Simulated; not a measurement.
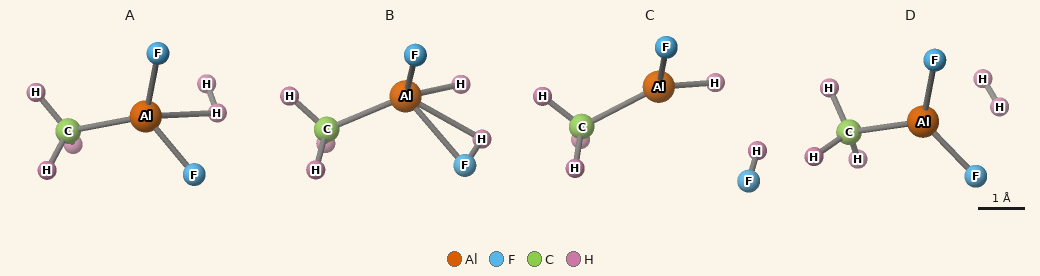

4 geometries from one relaxation of CH5AlF2, in shuffled order. The picture is a ball-and-stick view, seen at a tilt.

The run was meant to prepare an end point of a later path (reaction) calculation, from a guessed geometry; whether the relaxed structure still is that end point isn't judged here.

All numbers below come from RKS PBE/6-31G* in the program. Settings: no spin polarisation; force threshold 0.03 eV/Å; at most 50 steps.

Q: Put them in the order of the run, from the start to the converged end.

A: C, B, A, D. They are steps 0, 6, 12, 35, at +174.3 kJ/mol, +131.7 kJ/mol, +6.18 kJ/mol relative to the last. The atom that moves furthest after the best rigid fit is an H atom (1.33 Å). By element the largest moves are H 1.33 Å, Al 1.02 Å, F 0.88 Å, C 0.21 Å. Among the contacts that change: F–H 0.941 → 2.535 Å, Al–F 2.875 → 1.671 Å, H–H 1.862 → 0.754 Å, Al–H 1.579 → 2.626 Å. New bonds form, among them: Al–F (2.88 → 1.67 Å), H–H (1.86 → 0.75 Å). Bonds break, among them: Al–H (1.58 → 2.63 Å), F–H (0.94 → 2.53 Å). After 30 accepted moves (35 points after the start) the energy has fallen by 174.3 kJ/mol. Largest force component: 0.58 eV/Å at the start, 0.011 eV/Å at the end. The line search rejected the trial steps at points 13, 18, 23, 26, 28 of the run, counted from 0. The forces were under the threshold at step 20 (counted from 0), but the run went on from there. Cost: 82 s on 1 thread of Arm Neoverse V1 (shared host), peak memory 0.14 GiB.
